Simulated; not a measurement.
**Mo₄S₈F: geometry relaxation (part 1 of 3)**

- system: Mo₄S₈F (slab, 13 atoms in the cell)
- method: DFT, PBE, dispersion d3bj, plane waves, PAW, PAW set soft_1, spin-polarised

The input holds or restrains some coordinates. Figures and captions count atoms from 1; the log counts them from 0 in places.

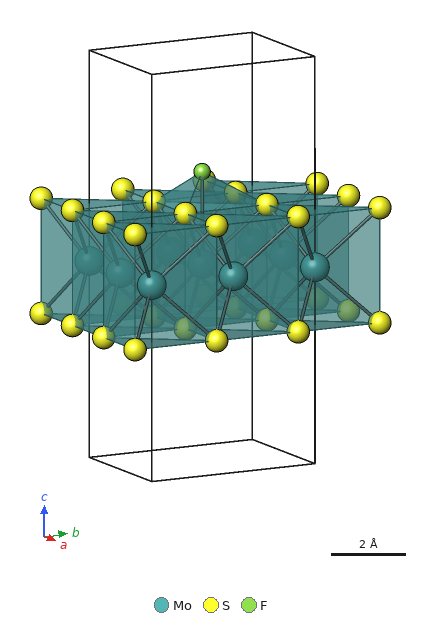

Figure 1. The structure as given in the input (polyhedral view of the cell of the calculation, with the vacuum cut short, seen slightly off an axis; polyhedra are completed across the faces of the cell).

## Key numbers

| quantity | value |
| --- | --- |
| outcome | converged under the restraints of the input |
| electrons treated | 111 |
| free energy | −27860.6388 eV |
| Fermi energy | −1.091 eV |
| gap on the k-point mesh | none (metallic) |
| net moment of the cell | 1.00 μB |
| integrated absolute moment | 1.05 μB |
| final volume | 642.17 Å³ |
| largest force (length of the vector) at the end, held atoms and coordinates included | 0.171 eV/Å |
| hardware | 4 threads of Arm Neoverse V2, 24 GiB of memory available, shared host |
| wall time | 2.1 min (CPU time 8.3 min) |
| peak memory | 2.7 GiB |

## Notes

Settings chosen away from the usual ones: scf.occupations.method set to cold (from gaussian); scf.occupations.width set to 0.025 (from 0.05); basis.ecutrho_ratio set to 12; basis.ecutwfc removed.

## The input
```yaml
crystal:
  lattice:
    - [6.3080736041, -1.0e-10, 0.0]
    - [-3.154036802, 5.4629519901, 0.0]
    - [0.0, 0.0, 18.6349134848]
  atoms:
    - { symbol: Mo, position: [0.0, 0.0, 0.2987648291] }
    - { symbol: Mo, position: [0.0, 0.5, 0.2987648291] }
    - { symbol: Mo, position: [0.5, 0.0, 0.2987648291] }
    - { symbol: Mo, position: [0.5, 0.5, 0.2987648291] }
    - { symbol: S, position: [0.1666666667, 0.3333333333, 0.3828788092] }
    - { symbol: S, position: [0.1666666667, 0.8333333333, 0.3828788092] }
    - { symbol: S, position: [0.6666666667, 0.3333333333, 0.3828788092] }
    - { symbol: S, position: [0.6666666667, 0.8333333333, 0.3828788092] }
    - { symbol: S, position: [0.1666666667, 0.3333333333, 0.214650849] }
    - { symbol: S, position: [0.1666666667, 0.8333333333, 0.214650849] }
    - { symbol: S, position: [0.6666666667, 0.3333333333, 0.214650849] }
    - { symbol: S, position: [0.6666666667, 0.8333333333, 0.214650849] }
    - { symbol: F, position: [0.5, 0.5, 0.4338027553], spin: 1.0 }
basis:
  ecutrho_ratio: 12
kpoints:
  mp_grid: { grid: [6, 6, 1] }
hamiltonian:
  xc: pbe
  pseudopotentials: { kind: paw, paw: { folder: soft_1 } }
  dispersion: d3bj
scf:
  occupations: { method: cold, width: 0.025 }
output:
  forces: true
  eigenvalues: true
magnetization:
  spin_polarized: true
relax:
  adjacent_minimum: "off"
  f_tol: 0.025
  max_steps: 16
  constraints:
    - { sites: [0, 1, 2, 3, 4, 5, 6, 7, 8, 9, 10, 11] }
    - { sites: [12], fix: xy }
efield:
  axis: 3
  dipole_correction: true
  ramp_width: 0.04
```

Launch command:
```bash
dft run input.yaml --threads 4 --pin off --max-ram 12288MiB --backend cpu --events-out ev --progress --plain --runs-dir out
```

## Log
```
Engine: dft, aarch64-unknown-linux-gnu
Pseudopotentials: kind: paw
Pseudopotential: Mo, paw, valence charge 14, recommended cutoff 420 eV (normal), [file]
Pseudopotential: S, paw, valence charge 6, recommended cutoff 420 eV (normal), [file]
Pseudopotential: F, paw, valence charge 7, recommended cutoff 420 eV (normal), [file]
Functional definition: PBE
  parameter kappa = 0.804
  parameter beta = 0.06672455060314922
  exchange = pbe_x(kappa = kappa, mu = beta*pi^2/3)
  correlation = pbe_c(beta = beta)
Crystal: 13 atoms, lattice volume = 642.172 Å³
Basis set: ecut = 420 eV, 12543 PW (Γ), exchange–correlation on 150×150×432 points (8 copies of the dense FFT grid, shifted against one another)
Bands: 69, of which v1, the nominal top of the filled ones, is band 56 counted from 1 (55 counted from 0)
Symmetry: 6 space group operations
k-points: 7 of 36 (time reversal used)
Non-local potential: Mo, projectors of the file, l = 0: 3, l = 1: 2, l = 2: 2, l = 3: 1
Non-local potential: S, projectors of the file, l = 0: 2, l = 1: 2, l = 2: 1
Non-local potential: F, projectors of the file, l = 0: 2, l = 1: 2, l = 2: 1
PAW form: soft (Blöchl's): semilocal exchange-correlation on the pseudo side does not see the compensation charge
PAW one-centre angular grid: Mo, 590 points (default); XC on 64 Gauss nodes
PAW one-centre angular grid: S, 110 points (default); XC on 64 Gauss nodes
PAW one-centre angular grid: F, 110 points (default); XC on 64 Gauss nodes
Initial density: superposition of atomic densities (neutral atoms: chi_scale 0, normalization atom)
Starting moments: Σ|m| = 1 μB on 1 of 13 sites
Initial wavefunctions: pseudopotential atomic-orbital guess
Functional: x = pbe(κ = 0.804, μ = 0.2195149727645171), c = pbe(β = 0.06672455060314922)
SCF iter   1: F=—  HF=-27863.207208 eV  |F-HF|=—  |Δ(HF+E_count)|=         —  Δρ=3.09e-2 (↑2.52e-2 ↓3.09e-2)  dr2=2.69e1  dr2_m=5.05e-1  M=0.893 μB ∫|m|=0.924 μB  β_m=1.00  ethr=3.10e-3  p=-0.000 e·Å  D=-1.43e-9 V/Å  ΔV_dip=0.00 eV  dr2_dipole=1.39e-2  V_vac-E_F(+/−)=5.96/5.96 eV  ⟨swp⟩=8.8  Hψ=5135  notcnv=0
Mixer restart at iter 1: flushing history
efield: sawtooth ramp at fractional position 0.8042 (placed from the atoms, in the widest stretch of the axis that holds none; the zero of the levels goes with the place), width 0.0400; the density the first Hamiltonian is built on has a dipole p = -0.000 e·Å; the dipole correction subtracts the counter field D = -1.43e-9 V/Å, which shifts the + side's vacuum level by +0.00 eV against the − side's; the planar-averaged density in the ramp window peaks in size at 3.2e-8 e/Å³
preconditioner: auto → LDOS  [metal: Δε(μ)=0.025 eV  Ē_g=8.517 eV  σ=0.025 eV  W_gap=0.49  n_scr=84 (ndim 8)  ℏωp=12.9 eV  f_vac=0.627  D(μ)=2.66/eV (n_scr^D=4)]
spin=Collinear: LDOS preconditioning applied to the charge; magnetization (m = ρ↑ − ρ↓) channel mixes plain (no charge-response kernel on spin).
SCF iter   2: F=—  HF=-27859.051570 eV  |F-HF|=—  |Δ(HF+E_count)|=    4.16e0  Δρ=1.29e-2 (↑1.22e-2 ↓1.29e-2)  dr2=4.65e0  dr2_m=6.05e-3  M=0.933 μB ∫|m|=0.982 μB  β_m=1.00  ethr=3.10e-3  p=0.045 e·Å  D=1.27e-2 V/Å  ΔV_dip=-0.24 eV  dr2_dipole=1.25e-1  V_vac-E_F(+/−)=5.89/6.13 eV  ⟨swp⟩=3.0  Hψ=2024  notcnv=0  defer=84  κ⁻¹=1.0e0(r=1)
preconditioner: auto → Resta (q_TF=auto, 2.036 Å⁻¹)  ε∞=3.6  [insulator: Δε(μ)=0.043 eV  Ē_g=8.008 eV  σ=0.025 eV  W_gap=0.59  n_scr=84 (ndim 8)  ℏωp=12.9 eV  f_vac=0.631  D(μ)=2.01/eV (n_scr^D=4)  ε∞_Penn≈3.6  vacuum switching on, ρ_ref=4.7e-3 e/Å³]
spin=Collinear: Resta preconditioning applied to the charge; magnetization (m = ρ↑ − ρ↓) channel mixes plain (no charge-response kernel on spin).
SCF iter   3: F=—  HF=-27858.811210 eV  |F-HF|=—  |Δ(HF+E_count)|=   2.40e-1  Δρ=5.96e-3 (↑5.96e-3 ↓5.92e-3)  dr2=6.09e-1  dr2_m=1.05e-3  M=0.977 μB ∫|m|=1.030 μB  β_m=1.00  ethr=3.10e-3  p=-0.043 e·Å  D=-1.21e-2 V/Å  ΔV_dip=0.23 eV  dr2_dipole=8.44e-3  V_vac-E_F(+/−)=6.07/5.84 eV  ⟨swp⟩=3.1  Hψ=1807  notcnv=0  defer=78  κ⁻¹=9.1e-2(r=2)
SCF iter   4: F=—  HF=-27858.829814 eV  |F-HF|=—  |Δ(HF+E_count)|=   1.86e-2  Δρ=4.50e-3 (↑4.40e-3 ↓4.50e-3)  dr2=2.91e-1  dr2_m=1.13e-3  M=0.944 μB ∫|m|=0.996 μB  β_m=1.00  ethr=5.49e-4  p=-0.025 e·Å  D=-6.94e-3 V/Å  ΔV_dip=0.13 eV  dr2_dipole=2.59e-3  V_vac-E_F(+/−)=5.98/5.85 eV  ⟨swp⟩=2.1  Hψ=1301  notcnv=0  defer=87  κ⁻¹=6.1e-3(r=3)
SCF iter   5: F=—  HF=-27858.912793 eV  |F-HF|=—  |Δ(HF+E_count)|=         —  Δρ=1.33e-3 (↑1.33e-3 ↓1.32e-3)  dr2=3.28e-2  dr2_m=1.95e-3  M=0.890 μB ∫|m|=0.934 μB  β_m=1.00  ethr=2.62e-4  p=-0.049 e·Å  D=-1.39e-2 V/Å  ΔV_dip=0.26 eV  dr2_dipole=5.35e-4  V_vac-E_F(+/−)=5.98/5.72 eV  ⟨swp⟩=2.1  Hψ=1566  notcnv=0  defer=90  κ⁻¹=6.1e-3(r=3)
SCF iter   6: F=—  HF=-27858.910190 eV  |F-HF|=—  |Δ(HF+E_count)|=   2.60e-3  Δρ=8.19e-4 (↑8.19e-4 ↓8.02e-4)  dr2=1.21e-2  dr2_m=4.49e-5  M=0.890 μB ∫|m|=0.931 μB  β_m=1.00  ethr=2.96e-5  p=-0.055 e·Å  D=-1.55e-2 V/Å  ΔV_dip=0.29 eV  dr2_dipole=1.45e-4  V_vac-E_F(+/−)=6.00/5.71 eV  ⟨swp⟩=2.0  Hψ=1504  notcnv=0  defer=90  κ⁻¹=4.5e-4(r=4)
SCF iter   7: F=—  HF=-27858.909381 eV  |F-HF|=—  |Δ(HF+E_count)|=         —  Δρ=3.65e-4 (↑3.51e-4 ↓3.65e-4)  dr2=3.52e-3  dr2_m=1.07e-5  M=0.890 μB ∫|m|=0.929 μB  β_m=1.00  ethr=1.09e-5  p=-0.062 e·Å  D=-1.75e-2 V/Å  ΔV_dip=0.33 eV  dr2_dipole=2.75e-5  V_vac-E_F(+/−)=6.02/5.69 eV  ⟨swp⟩=2.1  Hψ=1441  notcnv=0  defer=90  κ⁻¹=4.5e-4(r=4)
SCF iter   8: F=—  HF=-27858.908777 eV  |F-HF|=—  |Δ(HF+E_count)|=   6.03e-4  Δρ=2.16e-4 (↑2.10e-4 ↓2.16e-4)  dr2=7.00e-4  dr2_m=8.35e-6  M=0.891 μB ∫|m|=0.929 μB  β_m=1.00  ethr=3.17e-6  p=-0.065 e·Å  D=-1.84e-2 V/Å  ΔV_dip=0.34 eV  dr2_dipole=5.58e-6  V_vac-E_F(+/−)=6.02/5.68 eV  ⟨swp⟩=2.2  Hψ=1308  notcnv=0  defer=90  κ⁻¹=2.7e-5(r=5)
SCF iter   9: F=—  HF=-27858.909531 eV  |F-HF|=—  |Δ(HF+E_count)|=   7.53e-4  Δρ=1.24e-4 (↑1.12e-4 ↓1.24e-4)  dr2=4.39e-4  dr2_m=1.13e-6  M=0.891 μB ∫|m|=0.930 μB  β_m=1.00  ethr=6.31e-7  p=-0.065 e·Å  D=-1.82e-2 V/Å  ΔV_dip=0.34 eV  dr2_dipole=1.70e-8  V_vac-E_F(+/−)=6.01/5.67 eV  ⟨swp⟩=2.0  Hψ=1520  notcnv=0  defer=90  κ⁻¹=1.6e-5(r=6)
SCF iter  10: F=—  HF=-27858.909748 eV  |F-HF|=—  |Δ(HF+E_count)|=         —  Δρ=1.08e-4 (↑7.93e-5 ↓1.08e-4)  dr2=5.41e-4  dr2_m=2.82e-6  M=0.891 μB ∫|m|=0.930 μB  β_m=1.20  ethr=3.96e-7  p=-0.065 e·Å  D=-1.84e-2 V/Å  ΔV_dip=0.34 eV  dr2_dipole=3.42e-6  V_vac-E_F(+/−)=6.00/5.65 eV  ⟨swp⟩=2.0  Hψ=1380  notcnv=0  defer=90
Mixer restart at iter 10: flushing history
iteration 10: the input's own smearing fills from here on; a Gaussian of 0.025 eV has filled iterations ahead of it
SCF iter  11: F=—  HF=-27858.909716 eV  |F-HF|=—  |Δ(HF+E_count)|=   3.24e-5  S|Δr|=    0.00e0  Δρ=6.60e-5 (↑5.23e-5 ↓6.60e-5)  dr2=1.03e-4  dr2_m=1.81e-6  M=0.891 μB ∫|m|=0.929 μB  β_m=1.20  ethr=3.96e-7  p=-0.065 e·Å  D=-1.82e-2 V/Å  ΔV_dip=0.34 eV  dr2_dipole=8.98e-6  V_vac-E_F(+/−)=5.99/5.65 eV  ⟨swp⟩=2.0  Hψ=1229  notcnv=0  defer=90  κ⁻¹=1.0e0(r=1)
SCF iter  12: F=—  HF=-27858.909716 eV  |F-HF|=—  |Δ(HF+E_count)|=   3.36e-8  S|Δr|=    0.00e0  Δρ=3.69e-5 (↑3.61e-5 ↓3.69e-5)  dr2=3.94e-5  dr2_m=4.96e-8  M=0.891 μB ∫|m|=0.929 μB  β_m=1.20  ethr=9.28e-8  p=-0.065 e·Å  D=-1.84e-2 V/Å  ΔV_dip=0.34 eV  dr2_dipole=2.78e-7  V_vac-E_F(+/−)=5.99/5.65 eV  ⟨swp⟩=2.1  Hψ=1212  notcnv=0  defer=90  κ⁻¹=3.3e-2(r=2)
SCF iter  13: F=—  HF=-27858.909722 eV  |F-HF|=—  |Δ(HF+E_count)|=   6.13e-6  S|Δr|=    0.00e0  Δρ=2.39e-5 (↑2.39e-5 ↓2.39e-5)  dr2=1.65e-5  dr2_m=6.54e-9  M=0.891 μB ∫|m|=0.929 μB  β_m=1.20  ethr=1.41e-8  p=-0.065 e·Å  D=-1.84e-2 V/Å  ΔV_dip=0.34 eV  dr2_dipole=1.20e-7  V_vac-E_F(+/−)=5.99/5.65 eV  ⟨swp⟩=14.4  Hψ=4559  notcnv=0  κ⁻¹=6.7e-3(r=3)
SCF iter  14: F=-27858.909729 eV  HF=-27858.909730 eV  |F-HF|=3.36e-8  |Δ(HF+E_count)|=   7.26e-6  S|Δr|=    0.00e0  Δρ=7.28e-6 (↑7.28e-6 ↓7.21e-6)  dr2=1.74e-6  dr2_m=7.34e-9  M=0.891 μB ∫|m|=0.929 μB  ethr=1.41e-8  p=-0.066 e·Å  D=-1.85e-2 V/Å  ΔV_dip=0.34 eV  dr2_dipole=1.66e-8  V_vac-E_F(+/−)=5.99/5.64 eV  ⟨swp⟩=5.4  Hψ=3496  notcnv=0
SCF 1 converged in 14 iterations: F = -27858.909729 eV  dr2 = 1.74e-6
  greatest PAW one-centre occupation: 0.999 electrons in one spin orbital (limit 2), on the Mo atom at site 2 (counted from 0), in its partial waves of l = 0
relax step   1: F+E_penalty+E_count = -27858.90972947 eV  Δ(F+E_penalty+E_count) = +0.000e0 eV  max|allowed force component| = 4.939e0 eV/Å  Δτ_max = 0.0000 Å  (14 SCF iters, dr2 threshold 1.56e-5 eV, accepted)
Initial density: handed on by an earlier stage of this run
Starting moments: Σ|m| = 1 μB on 1 of 13 sites; this step starts from the density that it was given
Initial wavefunctions: those handed on with the density
iter 1 solved again at ethr=4.74e-4 eV; its pass at ethr=3.10e-3 eV (dr2=5.26e-1 eV) is discarded
```
